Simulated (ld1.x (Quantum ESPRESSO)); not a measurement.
**A TM potential for O, from input to tests**

Aim: build the potential from the settings below, then test how well it stands in for the atom: other configurations, scattering, ghost states and the plane-wave cutoff that it needs.

The numbers are computed with ld1.x (Quantum ESPRESSO) 7.5 (PBE, scalar-relativistic, spin-unpolarised reference atom).

## (1) Settings

Typed settings, in words:

```
element                 : oxygen (O, Z = 8)
type                    : norm-conserving Troullier–Martins (Kleinman–Bylander form)
frozen core             : [He]
valence charge          : 6
reference configuration : 2s2 2p3 (charge +1)
partial waves           : 2s (bound): rc 0.80 bohr; 3d channel at 0.05 Ry: rc 1.25 bohr; 2p (bound): rc 1.25 bohr
local potential         : the p channel
core correction         : a·sin(br)/r model core, default radius (core density twice the valence density)
```

The nodes and maxima of the atom's own shells, from an earlier all-electron run, set the scale for the radii.

All-electron outer shells of the reference configuration (PBE, scalar-relativistic, ld1.x):

```
shell  level (eV)  outermost node (bohr)  outermost maximum (bohr)
   1s     -533.57                      –                      0.13
   2s      -39.66                   0.28                      0.86
   2p      -24.45                      –                      0.79
   3d       -1.80                      –                      6.25
```

## (2) The generation run

File O.in:

```
 &input
   title='O', zed=8., rel=1, dft='PBE', iswitch=3,
   config='[He] 2s2 2p3 3d-2',
   nld=3, rlderiv=1.35, eminld=-5.0, emaxld=5.0, deld=0.02
 /
 &inputp
   pseudotype=2, tm=.true., lloc=1,
   nlcc=.true.,
   file_pseudopw='O.UPF', file_wfcaegen='ae.wfc', file_wfcncgen='nc.wfc', file_beta='beta', file_chi='chi'
 /
3
2S  1  0   2.00   0.00  0.80  0.80  0.0
3D  3  2  -2.00   0.05  1.25  1.25  0.0
2P  2  1   3.00   0.00  1.25  1.25  0.0
 &test
   configts(1)='2s2 2p3'
 /
```

Launch:

```bash
$ ld1.x < O.in > O.out
```

What the program wrote to O.out (without the banner and most projector matrices):

```text
     Program LD1 v.7.5
     --------------------------- All-electron run ----------------------------

     O
     scalar relativistic calculation

     atomic number is  8.00
     dft =PBE   lsd =0 sic =0 latt =0  beta=0.20 tr2=1.0E-14
     Exchange-correlation= PBE
                           (   1   4   3   4   0   0   0)
     mesh =1095 r(mesh) =  99.04343 a.u. xmin = -7.00 dx = 0.01250
     1 Ry =  13.60569312 eV, c = 137.03599908

     n l     nl                  e(Ry)          e(Ha)          e(eV)
     1 0     1S 1( 2.00)       -39.2164       -19.6082      -533.5659
     2 0     2S 1( 2.00)        -2.9152        -1.4576       -39.6637
     2 1     2P 1( 3.00)        -1.7970        -0.8985       -24.4501

     final scf error:  5.6E-15 reached in  20 iterations

     Etot =    -148.796508 Ry,     -74.398254 Ha,   -2024.479621 eV

     Ekin =     148.639509 Ry,      74.319755 Ha,    2022.343546 eV
     Encl =    -345.342767 Ry,    -172.671384 Ha,   -4698.627716 eV
     Eh   =      63.571292 Ry,      31.785646 Ha,     864.931491 eV
     Exc  =     -15.664541 Ry,      -7.832271 Ha,    -213.126942 eV

     normalization and overlap integrals

     s(1S/1S) =  1.000000  <r> =   0.1995  <r2> =    0.0538  r(max) =   0.1298
     s(2S/2S) =  1.000000  <r> =   1.0844  <r2> =    1.4128  r(max) =   0.8569
     s(2P/2P) =  1.000000  <r> =   1.1098  <r2> =    1.5738  r(max) =   0.7851

     ------------------------ End of All-electron run ------------------------

     --------------------- Generating NC pseudopotential ---------------------

      Generating local pot.: lloc=1, matching radius rcloc =   1.2500

      Computing core charge for nlcc:

       r > 0.34 : true rho core
       r < 0.34 : rho core = a sin(br)/r    a=  12.01  b=   7.46

      Integrated core pseudo-charge :   0.81

      Wfc   2S  rcut= 0.795  Using Troullier-Martins method

      Wfc   3D  rcut= 1.247  Using Troullier-Martins method

     ------------------- End of pseudopotential generation -------------------

     [... the all-electron block is printed once more ...]


     Computing logarithmic derivative in   1.35233
     Computing logarithmic derivative in   1.35233
     Computing the partial wave expansion
     R is outside the sphere for l=    0 j= 0.00
       no projector for channel:   1
     R is outside the sphere for l=    2 j= 0.00

     ---------------------- Testing the pseudopotential ----------------------

     O
     scalar relativistic calculation

     atomic number is  8.00   valence charge is  6.00
     dft =PBE   lsd =0 sic =0 latt =0  beta=0.20 tr2=1.0E-14
     mesh =1095 r(mesh) =  99.04343 xmin = -7.00 dx = 0.01250

     n l     nl             e AE (Ry)        e PS (Ry)    De AE-PS (Ry)
     1 0     2S   1( 2.00)       -2.91523       -2.91527        0.00005
     2 1     2P   1( 3.00)       -1.79705       -1.79706        0.00001

     eps = 1.5E-15  iter = 12

     Etot =    -148.796508 Ry,     -74.398254 Ha,   -2024.479621 eV
     Etotps =   -32.320215 Ry,     -16.160107 Ha,    -439.738924 eV

     Ekin =      19.948573 Ry,       9.974286 Ha,     271.414161 eV
     Encl =     -69.117549 Ry,     -34.558774 Ha,    -940.392155 eV
     Ehrt =      20.708029 Ry,      10.354014 Ha,     281.747085 eV
     Ecxc =      -7.793329 Ry,      -3.896665 Ha,    -106.033645 eV
     (Ecc =      -1.926219 Ry,      -0.963109 Ha,     -26.207539 eV)
     Epseu=       3.934061 Ry,       1.967031 Ha,      53.525629 eV

     ---------------------- End of pseudopotential test ----------------------
```

Wall time 0.92 s (1 thread of Neoverse-V1, shared host). (Generation and the later configuration tests together.)

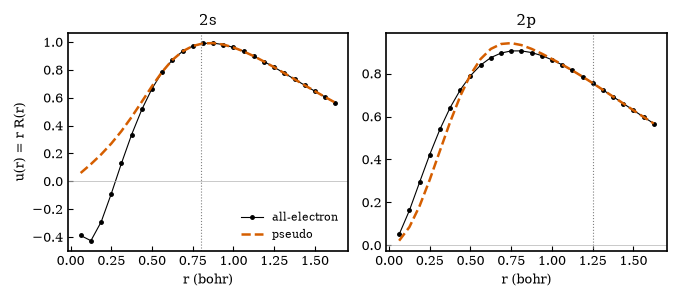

Bound waves of the atom and their pseudo partners (2s, 2p), with the matching radii dotted. The curves join 26 sampled radii.

## (3) Configuration tests

File O.test.in:

```
 &input
   title='O', zed=8., rel=1, dft='PBE', iswitch=2,
   config='[He] 2s2 2p3 3d-2'
 /
 &test
   file_pseudo='O.UPF', nconf=8,
   configts(1)='2s2 2p3',
   configts(2)='2s2 2p4',
   configts(3)='2s2 2p2',
   configts(4)='2s2 2p1',
   configts(5)='2s2 2p4.3',
   configts(6)='2s0 2p6',
   configts(7)='2s2 2p3.5',
   configts(8)='2s1 2p5'
 /
```

Launch:

```bash
$ ld1.x < O.test.in > O.test.out
```

O.test.out, the pseudopotential blocks:

```text
     ---------------------- Testing the pseudopotential ----------------------

     O
     scalar relativistic calculation

     atomic number is  8.00   valence charge is  6.00
     dft =PBE   lsd =0 sic =0 latt =0  beta=0.20 tr2=1.0E-14
     mesh =1095 r(mesh) =  99.04343 xmin = -7.00 dx = 0.01250

     n l     nl             e AE (Ry)        e PS (Ry)    De AE-PS (Ry)
     1 0     2S   1( 2.00)       -2.91523       -2.91527        0.00005
     2 1     2P   1( 3.00)       -1.79705       -1.79706        0.00001

     eps = 1.5E-15  iter = 12

     Etot =    -148.796508 Ry,     -74.398254 Ha,   -2024.479622 eV
     Etotps =   -32.320215 Ry,     -16.160107 Ha,    -439.738924 eV

     Ekin =      19.948573 Ry,       9.974286 Ha,     271.414161 eV
     Encl =     -69.117549 Ry,     -34.558774 Ha,    -940.392155 eV
     Ehrt =      20.708029 Ry,      10.354014 Ha,     281.747085 eV
     Ecxc =      -7.793329 Ry,      -3.896665 Ha,    -106.033645 eV
     (Ecc =      -1.926219 Ry,      -0.963109 Ha,     -26.207539 eV)
     Epseu=       3.934061 Ry,       1.967031 Ha,      53.525629 eV

     ---------------------- End of pseudopotential test ----------------------

     ---------------------- Testing the pseudopotential ----------------------

     O
     [...]
     n l     nl             e AE (Ry)        e PS (Ry)    De AE-PS (Ry)
     1 0     2S   1( 2.00)       -1.76114       -1.75874       -0.00240
     2 1     2P   1( 4.00)       -0.66375       -0.66303       -0.00072

     eps = 5.7E-15  iter = 19

     Etot =    -150.004152 Ry,     -75.002076 Ha,   -2040.910457 eV
     Etotps =   -33.527699 Ry,     -16.763850 Ha,    -456.167589 eV
     dEtot_ae =      -1.207644 Ry
     dEtot_ps =      -1.207485 Ry,   Delta E=      -0.000160 Ry

     [...]
     ---------------------- End of pseudopotential test ----------------------

     ---------------------- Testing the pseudopotential ----------------------

     O
     [...]
     n l     nl             e AE (Ry)        e PS (Ry)    De AE-PS (Ry)
     1 0     2S   1( 2.00)       -4.28836       -4.28911        0.00075
     2 1     2P   1( 2.00)       -3.17823       -3.17328       -0.00495

     eps = 5.3E-15  iter =  9

     Etot =    -146.327963 Ry,     -73.163981 Ha,   -1990.893355 eV
     Etotps =   -29.853174 Ry,     -14.926587 Ha,    -406.173119 eV
     dEtot_ae =       2.468545 Ry
     dEtot_ps =       2.467041 Ry,   Delta E=       0.001504 Ry

     [...]
     ---------------------- End of pseudopotential test ----------------------

     ---------------------- Testing the pseudopotential ----------------------

     O
     [...]
     n l     nl             e AE (Ry)        e PS (Ry)    De AE-PS (Ry)
     1 0     2S   1( 2.00)       -5.84242       -5.83496       -0.00745  !
     2 1     2P   1( 1.00)       -4.77428       -4.74733       -0.02695  !

     eps = 9.8E-16  iter = 14

     Etot =    -142.368669 Ry,     -71.184335 Ha,   -1937.024424 eV
     Etotps =   -25.907686 Ry,     -12.953843 Ha,    -352.492031 eV
     dEtot_ae =       6.427838 Ry
     dEtot_ps =       6.412528 Ry,   Delta E=       0.015310 Ry

     [...]
     ---------------------- End of pseudopotential test ----------------------

     ---------------------- Testing the pseudopotential ----------------------

     O
     [...]
     n l     nl             e AE (Ry)        e PS (Ry)    De AE-PS (Ry)
     1 0     2S   1( 2.00)       -1.46858       -1.46579       -0.00279
     2 1     2P   1( 4.30)       -0.38148       -0.38053       -0.00096

     eps = 7.3E-15  iter = 22

     Etot =    -150.160161 Ry,     -75.080080 Ha,   -2043.033064 eV
     Etotps =   -33.683467 Ry,     -16.841733 Ha,    -458.286915 eV
     dEtot_ae =      -1.363653 Ry
     dEtot_ps =      -1.363252 Ry,   Delta E=      -0.000401 Ry

     [...]
     ---------------------- End of pseudopotential test ----------------------

     ---------------------- Testing the pseudopotential ----------------------

     O
     [...]
     n l     nl             e AE (Ry)        e PS (Ry)    De AE-PS (Ry)
     1 0     2S   1( 0.00)       -1.82640       -1.82130       -0.00510  !
     2 1     2P   1( 6.00)       -0.72363       -0.72351       -0.00012

     eps = 2.3E-15  iter = 27

     Etot =    -147.803835 Ry,     -73.901918 Ha,   -2010.973626 eV
     Etotps =   -31.334011 Ry,     -15.667006 Ha,    -426.320941 eV
     dEtot_ae =       0.992672 Ry
     dEtot_ps =       0.986204 Ry,   Delta E=       0.006469 Ry

     [...]
     ---------------------- End of pseudopotential test ----------------------

     ---------------------- Testing the pseudopotential ----------------------

     O
     [...]
     n l     nl             e AE (Ry)        e PS (Ry)    De AE-PS (Ry)
     1 0     2S   1( 2.00)       -2.30727       -2.30598       -0.00128
     2 1     2P   1( 3.50)       -1.19639       -1.19623       -0.00016

     eps = 8.1E-15  iter = 14

     Etot =    -149.542165 Ry,     -74.771082 Ha,   -2034.624804 eV
     Etotps =   -33.065905 Ry,     -16.532952 Ha,    -449.884556 eV
     dEtot_ae =      -0.745657 Ry
     dEtot_ps =      -0.745690 Ry,   Delta E=       0.000033 Ry

     [...]
     ---------------------- End of pseudopotential test ----------------------

     ---------------------- Testing the pseudopotential ----------------------

     O
     [...]
     n l     nl             e AE (Ry)        e PS (Ry)    De AE-PS (Ry)
     1 0     2S   1( 1.00)       -1.79485       -1.79133       -0.00352
     2 1     2P   1( 5.00)       -0.69467       -0.69445       -0.00023

     eps = 2.8E-15  iter = 21

     Etot =    -148.905333 Ry,     -74.452667 Ha,   -2025.960272 eV
     Etotps =   -32.431373 Ry,     -16.215686 Ha,    -441.251306 eV
     dEtot_ae =      -0.108826 Ry
     dEtot_ps =      -0.111158 Ry,   Delta E=       0.002332 Ry

     [...]
     ---------------------- End of pseudopotential test ----------------------
```

Energies count from the reference configuration 2s2 2p3; the error is all-electron less pseudo.

| valence configuration | charge | ΔE all-electron (eV) | error AE − PS (meV) |
| --- | --- | --- | --- |
| 2s2 2p4 | 0 | -16.431 | -2.2 |
| 2s2 2p2 | +2 | 33.586 | +20 |
| 2s2 2p1 | +3 | 87.455 | +208 |
| 2s2 2p4.3 | -0.3 | -18.553 | -5.5 |
| 2s0 2p6 | 0 | 13.506 | +88 |
| 2s2 2p3.5 | +0.5 | -10.145 | +0.4 |
| 2s1 2p5 | 0 | -1.481 | +32 |

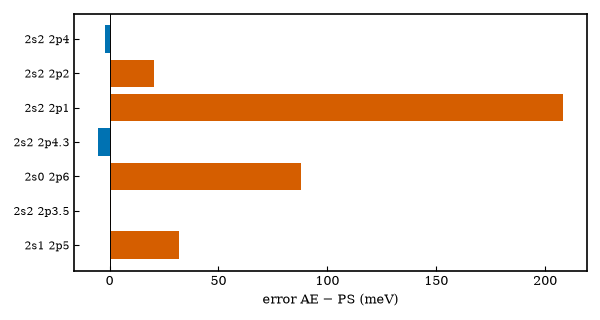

Error of the potential in each test configuration.

## (4) Logarithmic derivatives

Taken from the files of the generation run. The phase is arctan(r·u′/u) with u = r·R, unwrapped, with energies in Ry. A pole is an energy at which the radial function vanishes at the test radius. The pseudo phase is shifted by a multiple of π to meet the all-electron one at the reference energy. Levels narrower than the energy grid can be missing from the poles. The last column is the largest difference on the grid between −1 and +1 Ry.

```tsv
channel	radius (bohr)	reference (Ry)	poles AE	poles PS	window around the reference with phases within 0.05 rad (Ry)	largest difference near zero (rad)
s	1.35	-2.92	-0.16	-0.12	the whole range	0.004
p	1.35	-1.80	0.39	0.46	below 4.2	0.011
d	1.35	0.05	none	none	the whole range	0.000
```

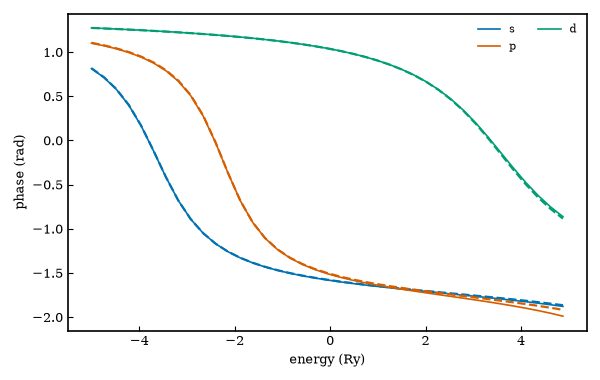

All-electron (solid) and pseudo (dashed) phases against energy.

## (5) Cutoff and ghost test in a Bessel basis

A separate test, outside the generator: the pseudo-atom's Hamiltonian at the reference potential is diagonalised in spherical Bessel functions j_l(qr) that vanish at 20 bohr, with q² up to the cutoff.

All-electron valence levels (Ry): 2s -2.9152, 2p -1.7971. The lowest levels of each channel (Ry) by cutoff; the last column sums, over occupied levels, occupation times the distance from the level at 400 Ry. A positive value at high cutoff is not a bound level.

```tsv
cutoff (Ry)	s #1	d #1	p #1	f #1	Σ f·Δε (mRy)
8	-2.7245	-0.1312	-0.8440	-0.0415	3240.4
15	-2.7475	-0.1316	-1.1316	-0.0415	2331.7
25	-2.7810	-0.1317	-1.4165	-0.0415	1410.2
35	-2.8342	-0.1318	-1.6142	-0.0415	710.5
50	-2.8881	-0.1318	-1.7452	-0.0415	209.7
70	-2.9087	-0.1318	-1.7914	-0.0415	30.0
90	-2.9116	-0.1318	-1.7965	-0.0415	8.9
100	-2.9116	-0.1318	-1.7967	-0.0415	8.5
120	-2.9119	-0.1318	-1.7968	-0.0415	7.6
180	-2.9146	-0.1318	-1.7970	-0.0415	1.2
200	-2.9150	-0.1318	-1.7971	-0.0415	0.5
260	-2.9152	-0.1318	-1.7971	-0.0415	0.2
400	-2.9152	-0.1318	-1.7971	-0.0415	0.0
```

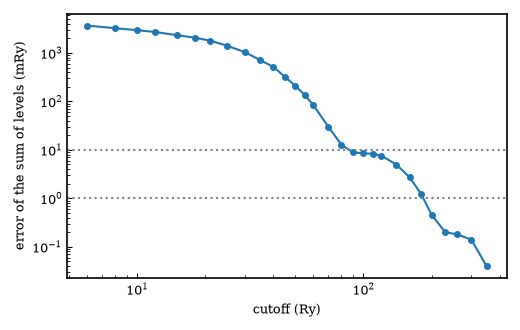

Occupation-weighted error of the valence levels against the cutoff; the dotted lines mark 10 and 1 mRy.

The sum stays within 10 mRy from 90 Ry and within 1 mRy from 200 Ry. The sum leaves out empty levels, which can need more. Ghost test: no level below the all-electron spectrum of its channel (s, d, p, f tested).

## (6) Summary of results

```
                                                quantity                  value
               cutoffs for 10 and 1 mRy, occupied levels       90 Ry and 200 Ry
                                            bound ghosts             none found
                            largest test error (AE − PS)  +208 meV, for 2s2 2p1
largest phase difference near zero energy, channels read              0.011 rad
```

What this shows: By total energies transferability is fair for so large an energy: the largest error is 208 meV on 87.5 eV, for 2s2 2p1. That test lies far up in energy; among those under 40 eV, nearer to bonding, the largest error is 88 meV. By its cutoff, 90 Ry for the looser tolerance, it is hard. The slowest occupied level is 2s: taken alone it needs 180 Ry to come within 1 mRy, against 90 Ry for 2p. It is free of bound ghosts as far as tested. Near zero energy the phases of the channels with partial waves agree within 0.011 rad. All of this concerns the isolated atom, not yet a solid.
